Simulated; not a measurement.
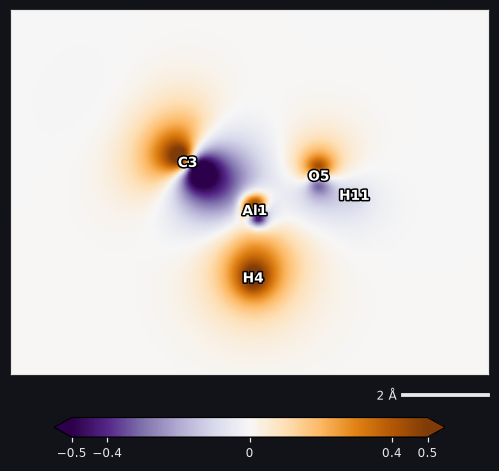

The picture shows: CH7AlOSi. The HOMO on the plane of atoms H4, Al1 and O5 (values in Å⁻³ᐟ²; the overall sign is arbitrary).

The product side of a reaction path; geometry: PBE0-D4/def2-TZVP.

Method: RKS PBE0-D4/def2-TZVPP.

```json
{"atom": "Al", "x (Å)": "0.0457", "y (Å)": "1.2242", "z (Å)": "0.8545"}
{"atom": "Si", "x (Å)": "0.4300", "y (Å)": "-1.3899", "z (Å)": "-0.9504"}
{"atom": "C", "x (Å)": "-0.4218", "y (Å)": "0.2585", "z (Å)": "-0.7608"}
{"atom": "H", "x (Å)": "1.2649", "y (Å)": "2.2329", "z (Å)": "0.9583"}
{"atom": "O", "x (Å)": "-0.9288", "y (Å)": "0.9398", "z (Å)": "2.2152"}
{"atom": "H", "x (Å)": "0.0448", "y (Å)": "-2.3056", "z (Å)": "0.1583"}
{"atom": "H", "x (Å)": "0.1019", "y (Å)": "-2.0599", "z (Å)": "-2.2392"}
{"atom": "H", "x (Å)": "1.9099", "y (Å)": "-1.2157", "z (Å)": "-0.8960"}
{"atom": "H", "x (Å)": "-0.1651", "y (Å)": "0.8744", "z (Å)": "-1.6307"}
{"atom": "H", "x (Å)": "-1.5042", "y (Å)": "0.0888", "z (Å)": "-0.7725"}
{"atom": "H", "x (Å)": "-0.7772", "y (Å)": "1.3528", "z (Å)": "3.0634"}
```

Q: Describe this orbital and give its energy.

A: Its weight (Hirshfeld) is mainly on C3 (about 30 %), Al1 (about 20 %), H4 (about 20 %), Si2 (about 10 %) and H7 (about 10 %). Its energy is −8.01 eV.

The PBE0-D4/def2-TZVPP run behind this (11 atoms in its input) took 2.6 s of wall time on 4 threads of Arm Neoverse V1. Command: `dft run in.yaml --threads 4 --pin off --events-out ev --progress --plain --max-ram 9574MiB`. The host was shared, so the time is rough. The program was a development build.
